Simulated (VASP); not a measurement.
**Run report: Mo, potential calculation**

The run: potential calculation of Mo (Im-3m, 1 atom in the cell). Method and program: Kohn-Sham DFT of a periodic cell, r2SCAN with rVV10, VASP PAW PBE potentials, recommended, no spin polarisation (VASP 6.6.1).

The structure was built on a prototype by a generator; it need not be a known phase. It belongs to a series of runs on one base structure; here: ladder = r2scan-rvv10.

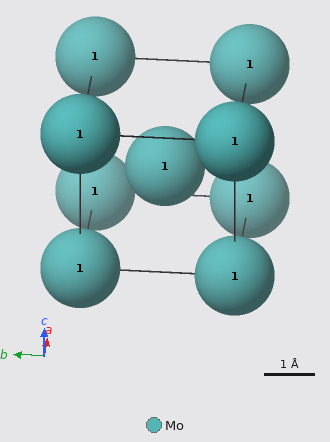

**Figure 1.** The input geometry (spheres-only view of the cell 2 times as large as that of the calculation, set on its symmetry axes, seen at an oblique angle; atoms are numbered from 1 in the order of the input).

## INCAR
```
ALGO = Normal
BPARAM = 11.95
CPARAM = 0.0093
EDIFF = 1E-7
ENCUT = 520
ISIF = 2
ISMEAR = 1
IVDW_NL = 2
LASPH = True
LCHARG = True
LMIXTAU = True
LREAL = False
LUSE_VDW = True
LVHAR = True
LWAVE = False
METAGGA = R2SCAN
NELM = 60
PREC = Accurate
SIGMA = 0.1
```

## KPOINTS
```
k-points
0
Gamma
  18 18 18
```

## POSCAR
```
Mo                                      
1.0
   -1.5742203475      1.5742203475      1.5742203475
    1.5742203475     -1.5742203475      1.5742203475
    1.5742203475      1.5742203475     -1.5742203475
  Mo            
     1
Direct
     0.0000000000000000    0.0000000000000000    0.0000000000000000
```

Machine: 1 thread of Intel Xeon (Sapphire Rapids), 64 GiB of memory available, shared host.

Launch command:
```bash
cat potpaw_PBE.64/Mo_sv/POTCAR > POTCAR
mpirun -np 1 vasp_std > vasp.out
```

## OSZICAR
```
N       E                     dE             d eps       ncg     rms          rms(c)
DAV:   1     0.736683441376E+02    0.73668E+02   -0.85139E+03  4325   0.134E+03
DAV:   2    -0.307497368663E+02   -0.10442E+03   -0.10114E+03  4665   0.352E+02
DAV:   3    -0.322009075120E+02   -0.14512E+01   -0.14340E+01  4954   0.413E+01
DAV:   4    -0.322054990108E+02   -0.45915E-02   -0.45899E-02  4733   0.260E+00
DAV:   5    -0.322055221732E+02   -0.23162E-04   -0.23163E-04  4944   0.189E-01    0.185E+01
DAV:   6    -0.250791337983E+02    0.71264E+01   -0.42520E+00  4533   0.272E+01    0.196E+00
DAV:   7    -0.258830212513E+02   -0.80389E+00   -0.21238E-01  4404   0.565E+00    0.171E+00
DAV:   8    -0.253178927318E+02    0.56513E+00   -0.76163E-01  4833   0.998E+00    0.312E+00
DAV:   9    -0.257728735826E+02   -0.45498E+00   -0.24888E-01  4626   0.485E+00    0.117E+00
DAV:  10    -0.258509219766E+02   -0.78048E-01   -0.15865E-02  4575   0.154E+00    0.450E-01
DAV:  11    -0.258530647862E+02   -0.21428E-02   -0.26540E-03  4812   0.654E-01    0.459E-02
DAV:  12    -0.258529166703E+02    0.14812E-03   -0.70524E-05  4650   0.113E-01    0.250E-02
DAV:  13    -0.258529733375E+02   -0.56667E-04   -0.47001E-05  4497   0.969E-02    0.942E-03
DAV:  14    -0.258529434141E+02    0.29923E-04   -0.14458E-05  4686   0.553E-02    0.468E-03
DAV:  15    -0.258529507269E+02   -0.73127E-05   -0.11620E-06  4823   0.156E-02    0.202E-03
DAV:  16    -0.258529505148E+02    0.21204E-06   -0.40551E-07  4587   0.740E-03    0.423E-04
DAV:  17    -0.258529511265E+02   -0.61172E-06   -0.35651E-08  2343   0.206E-03    0.272E-04
DAV:  18    -0.258529510251E+02    0.10145E-06   -0.25054E-09  2232   0.629E-04    0.132E-04
DAV:  19    -0.258529510847E+02   -0.59581E-07   -0.20556E-09  2211   0.577E-04
   1 F= -.25852951E+02 E0= -.25852859E+02  d E =-.275781E-03
```

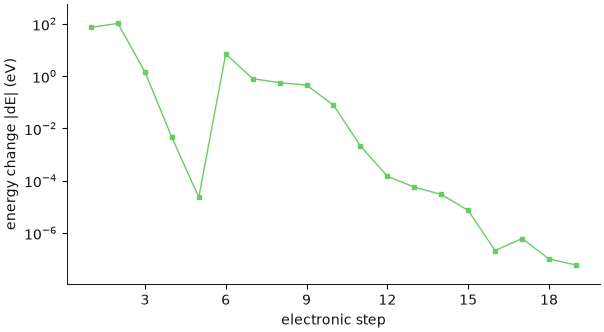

**Figure 2.** Convergence of the self-consistent field: energy change |dE| against the electronic step. It takes 19 electronic steps. The density is held fixed in the first few steps, and dE rises again when its update begins.

## Parts of OUTCAR
```
BPARAM = 11.95
   EDIFF = 1E-7
   ENCUT = 520
   ISIF = 2
   ISMEAR = 1
   IVDW_NL = 2
   LASPH = True
   LREAL = False
   METAGGA = R2SCAN
   NELM = 60
   PREC = Accurate

 ion  position               nearest neighbor table
   1  0.000  0.000  0.000-

  LATTYP: Found a body centered cubic cell.
 ALAT       =     3.1484406950

  Lattice vectors:

 A1 = (  -1.5742203475,   1.5742203475,   1.5742203475)
 A2 = (   1.5742203475,  -1.5742203475,   1.5742203475)
 A3 = (   1.5742203475,   1.5742203475,  -1.5742203475)

Analysis of symmetry for initial positions (statically):
=====================================================================
 Subroutine PRICEL returns:
 Original cell was already a primitive cell.

 Routine SETGRP: Setting up the symmetry group for a
 body centered cubic supercell.

 Subroutine GETGRP returns: Found 48 space group operations
 (whereof 48 operations were pure point group operations)
 out of a pool of 48 trial point group operations.

The static configuration has the point symmetry O_h .

Analysis of symmetry for dynamics (positions and initial velocities):
=====================================================================
 Subroutine PRICEL returns:
 Original cell was already a primitive cell.

 Routine SETGRP: Setting up the symmetry group for a
 body centered cubic supercell.

 Subroutine GETGRP returns: Found 48 space group operations
 (whereof 48 operations were pure point group operations)
 out of a pool of 48 trial point group operations.

The dynamic configuration has the point symmetry O_h .

 Subroutine INISYM returns: Found 48 space group operations
 (whereof 48 operations are pure point group operations),
 and found     1 'primitive' translations

----------------------------------------------------------------------------------------

                                     Primitive cell

  volume of cell :      15.6047

  direct lattice vectors                    reciprocal lattice vectors
    -1.574220348  1.574220348  1.574220348     0.000000000  0.317617544  0.317617544
     1.574220348 -1.574220348  1.574220348     0.317617544  0.000000000  0.317617544
     1.574220348  1.574220348 -1.574220348     0.317617544  0.317617544  0.000000000

  length of vectors
     2.726629624  2.726629624  2.726629624     0.449179038  0.449179038  0.449179038

  position of ions in fractional coordinates (direct lattice)
     0.000000000  0.000000000  0.000000000

  ion indices of the primitive-cell ions
   primitive index   ion index
                 1           1

----------------------------------------------------------------------------------------

 KPOINTS: k-points

Automatic generation of k-mesh.
 Grid dimensions read from file:
 generate k-points for:   18   18   18

 Generating k-lattice:

  Cartesian coordinates                     Fractional coordinates (reciprocal lattice)
     0.000000000  0.017645419  0.017645419     0.055555556  0.000000000  0.000000000
     0.017645419  0.000000000  0.017645419     0.000000000  0.055555556  0.000000000
     0.017645419  0.017645419  0.000000000     0.000000000  0.000000000  0.055555556

  Length of vectors
     0.024954391  0.024954391  0.024954391

  Shift w.r.t. Gamma in fractional coordinates (k-lattice)
     0.000000000  0.000000000  0.000000000

 Subroutine IBZKPT returns following result:
 ===========================================

 Found    195 irreducible k-points:

 Following reciprocal coordinates:
            Coordinates               Weight
  0.000000  0.000000  0.000000      1.000000
  0.055556  0.000000  0.000000     12.000000
  0.111111  0.000000  0.000000     12.000000
  0.166667  0.000000  0.000000     12.000000
  0.222222  0.000000  0.000000     12.000000
  0.277778  0.000000  0.000000     12.000000
  0.333333  0.000000  0.000000     12.000000
  0.388889  0.000000  0.000000     12.000000
  0.444444  0.000000  0.000000     12.000000
  0.500000  0.000000  0.000000      6.000000
  0.055556  0.055556  0.000000     24.000000
  0.111111  0.055556 -0.000000     48.000000
  0.166667  0.055556  0.000000     48.000000
  0.222222  0.055556  0.000000     48.000000
  0.277778  0.055556  0.000000     48.000000
  0.333333  0.055556  0.000000     48.000000
  0.388889  0.055556  0.000000     48.000000
  0.444444  0.055556 -0.000000     48.000000
  0.111111  0.111111  0.000000     24.000000
  0.166667  0.111111 -0.000000     48.000000
  0.222222  0.111111  0.000000     48.000000
  0.277778  0.111111  0.000000     48.000000
  0.333333  0.111111 -0.000000     48.000000
  0.388889  0.111111  0.000000     48.000000
 [... further k-points ...]
   k-points           NKPTS =    195   k-points in BZ     NKDIM =    195   number of bands    NBANDS=     11
   number of dos      NEDOS =    301   number of ions     NIONS =      1
   total plane-waves  NPLWV =   8000
   dimension x,y,z NGX =    20 NGY =   20 NGZ =   20
   dimension x,y,z NGXF=    40 NGYF=   40 NGZF=   40
   ions per type =               1
   NGX,Y,Z   is equivalent  to a cutoff of  12.19, 12.19, 12.19 a.u.
   NGXF,Y,Z  is equivalent  to a cutoff of  24.39, 24.39, 24.39 a.u.
 SYSTEM =  unknown system
   PREC   = accura    normal or accurate (medium, high low for compatibility)
   ISTART =      0    job   : 0-new  1-cont  2-samecut
   ICHARG =      2    charge: 1-file 2-atom 10-const
   ISPIN  =      1    spin polarized calculation?
   LNONCOLLINEAR =      F non collinear calculations
   LSORBIT =      F    spin-orbit coupling
   LASPH  =      T    aspherical Exc in radial PAW
   ENCUT  =  520.0 eV  38.22 Ry    6.18 a.u.   5.07  5.07  5.07*2*pi/ulx,y,z
   NELM   =     60;   NELMIN=  2; NELMDL= -5     # of ELM steps
   EDIFF  = 0.1E-06   stopping-criterion for ELM
   LREAL  =      F    real-space projection
   EDIFFG = 0.1E-05   stopping-criterion for IOM
   NSW    =      0    number of steps for IOM
   IBRION =     -1    ionic relax: 0-MD 1-quasi-New 2-CG
   NFREE  =      0    steps in history (QN), initial steepest desc. (CG)
   ISIF   =      2    stress and relaxation
   ISYM   =      2    0-nonsym 1-usesym 2-fastsym
   POTIM  = 0.5000    time-step for ionic-motion
   TEBEG  =    0.0;   TEEND  =   0.0 temperature during run
   PSTRESS=    0.0 pullay stress
   NELECT =      14.0000    total number of electrons
   NUPDOWN=      -1.0000    fix difference up-down
   EMIN   =  10.00;   EMAX   =-10.00  energy-range for DOS
   EFERMI =   0.00;   METHOD = LEGACY
   ISMEAR =     1;   SIGMA  =   0.10  broadening in eV -4-tet -1-fermi 0-gaus
   EFERMI_NEDOS =   21; number of points for ismear=-14 and -15
   IALGO  =     38    algorithm
   IMIX   =      4    mixing-type and parameters
     AMIX     =   0.40;   BMIX     =  1.00
     AMIX_MAG =   1.60;   BMIX_MAG =  1.00
  volume/ion in A,a.u.               =      15.60       105.31
  Fermi-wavevector in a.u.,A,eV,Ry     =   1.578939  2.983762 33.919978  2.493048
  Thomas-Fermi vector in A             =   2.679394
   LORBIT       =      0    0 simple, 1 ext, 2 COOP (PROOUT), +10 PAW based schemes
   METAGGA = R2SCAN    functional components
   LHFCALC =     F    Hartree Fock is set to
   AEXX    =    0.0000 exact exchange contribution
   IVDW_NL    =     2    kernel type
   BPARAM     =11.9500
   IVDW    =     0    specifies the selected vdW correction
   LEPSILON=     F    determine dielectric tensor
   LRPA    =     F    only Hartree local field effects (RPA)
 non-spin polarized calculation
 Methfessel and Paxton  Order N= 1 SIGMA  =   0.10
  energy-cutoff  :      520.00
  volume of cell :       15.60
 maximum number of plane-waves:       433
   NGX = 11   NGY = 11   NGZ = 11

 number of electron      14.0000001 magnetization

 Free energy of the ion-electron system (eV)
  ---------------------------------------------------
  ext. energy  EPLUGINS =         0.00000000
  ---------------------------------------------------
  free energy    TOTEN  =       -25.85295108 eV

  energy without entropy =      -25.85267530  energy(sigma->0) =      -25.85285916

 E-fermi :  12.5722     XC(G=0): -14.6690     alpha+bet :-20.0223

 val. band max:       12.5483750420   @ k =  -0.2222   0.2222   0.1111
 cond. band min:      12.5762992808   @ k =  -0.3889   0.4444   0.2778
 fundamental gap:      0.0279242388
 Fermi energy:        12.5721807929

 k-point     1 :       0.0000    0.0000    0.0000
  band No.  band energies     occupation
      1     -50.6424      2.00000
      2     -23.1095      2.00000
      3     -23.1095      2.00000
      4     -23.1095      2.00000
      5       4.8831      2.00000
      6      11.1452      2.00000
      7      11.1452      2.00000
      8      11.1452      2.00000
      9      14.4871     -0.00000
     10      14.4871     -0.00000
     11      28.0514      0.00000

 k-point     2 :       0.0556    0.0000    0.0000
  band No.  band energies     occupation
      1     -50.6337      2.00000
      2     -23.1586      2.00000
      3     -23.1245      2.00000
      4     -23.1098      2.00000
      5       5.0278      2.00000
      6      11.0623      2.00000
      7      11.1309      2.00000
      8      11.2798      2.00000
      9      14.3616     -0.00000
     10      14.4879     -0.00000
     11      28.1602      0.00000

 k-point     3 :       0.1111    0.0000    0.0000
  band No.  band energies     occupation
      1     -50.6086      2.00000
      2     -23.2988      2.00000
      3     -23.1675      2.00000
      4     -23.1109      2.00000
      5       5.4408      2.00000
      6      10.8322      2.00000
      7      11.0704      2.00000
      8      11.6778      2.00000
      9      14.0835     -0.00000
     10      14.4963     -0.00000
     11      28.4199      0.00000

 k-point     4 :       0.1667    0.0000    0.0000
  band No.  band energies     occupation
      1     -50.5699      2.00000
      2     -23.5098      2.00000
      3     -23.2328      2.00000
      4     -23.1125      2.00000
      5       6.0507      2.00000
      6      10.5013      2.00000
      7      10.9468      2.00000
      8      12.3219      2.00229
      9      13.8595     -0.00000
     10      14.5267     -0.00000
     11      28.6028      0.00000

 k-point     5 :       0.2222    0.0000    0.0000
  band No.  band energies     occupation
      1     -50.5220      2.00000
      2     -23.7627      2.00000
      3     -23.3120      2.00000
      4     -23.1146      2.00000
      5       6.7055      2.00000
      6      10.1257      2.00000
      7      10.8596      2.00000
      8      13.1813     -0.00000
      9      13.8263     -0.00000
     10      14.5937      0.00000
     11      28.3642      0.00000

 [... the levels of 18 k-points are left out ...]

 k-point    24 :       0.3889    0.1111    0.0000
  band No.  band energies     occupation
      1     -50.3469      2.00000
      2     -24.5320      2.00000
      3     -23.6320      2.00000
      4     -23.1877      2.00000
      5       7.3877      2.00000
      6       9.1395      2.00000
      7      12.5378      1.54576
      8      14.3189     -0.00000
      9      15.5166      0.00000
     10      18.1898      0.00000
     11      24.9124      0.00000

 [... further k-points ...]

------------------------ aborting loop because EDIFF is reached ----------------------------------------

  FORCE on cell =-STRESS in cart. coord.  units (eV):
  Direction    XX          YY          ZZ          XY          YZ          ZX
  --------------------------------------------------------------------------------------
  -------------------------------------------------------------------------------------
  Total        0.0041158      0.0041158      0.0041158      0.0000000     -0.0000000      0.0000000
  in kB        0.4225754      0.4225754      0.4225754      0.0000000     -0.0000000      0.0000000
  external PRESSURE =       0.4225754 kB  Pullay stress =       0.0000000 kB

 VOLUME and BASIS-vectors are now :
 -----------------------------------------------------------------------------
  energy-cutoff  :      520.00
  volume of cell :       15.60
      direct lattice vectors                 reciprocal lattice vectors
    -1.574220348  1.574220348  1.574220348     0.000000000  0.317617544  0.317617544
     1.574220348 -1.574220348  1.574220348     0.317617544  0.000000000  0.317617544
     1.574220348  1.574220348 -1.574220348     0.317617544  0.317617544  0.000000000

 POSITION                                       TOTAL-FORCE (eV/Angst)
 -----------------------------------------------------------------------------------
      0.00000      0.00000      0.00000        -0.000000      0.000000     -0.000000
 -----------------------------------------------------------------------------------
    total drift:                                0.000000     -0.000000      0.000000

  FREE ENERGIE OF THE ION-ELECTRON SYSTEM (eV)
  ---------------------------------------------------
  free  energy   TOTEN  =       -25.8529510847 eV

  energy  without entropy=      -25.8526753038  energy(sigma->0) =      -25.85285916
```

## CONTCAR
```
Mo
   1.00000000000000
    -1.5742203475000001    1.5742203475000001    1.5742203475000001
     1.5742203475000001   -1.5742203475000001    1.5742203475000001
     1.5742203475000001    1.5742203475000001   -1.5742203475000001
  Mo
     1
Direct
     0.0000000000000000    0.0000000000000000    0.0000000000000000

  0.00000000E+00  0.00000000E+00  0.00000000E+00
```

## Key numbers

| quantity | value |
| --- | --- |
| outcome | converged |
| space group (tolerance 0.01 Å) | Im-3m (229) |
| electrons treated | 14 |
| free energy | −25.8530 eV |
| Fermi energy of the self-consistent step | 12.572 eV |
| gap on the k-point mesh | none (metallic) |
| pressure | 0.04 GPa |
| largest force (length of the vector) | under 0.001 eV/Å |
| wall time | 93 s |
| peak memory | 0.21 GiB |
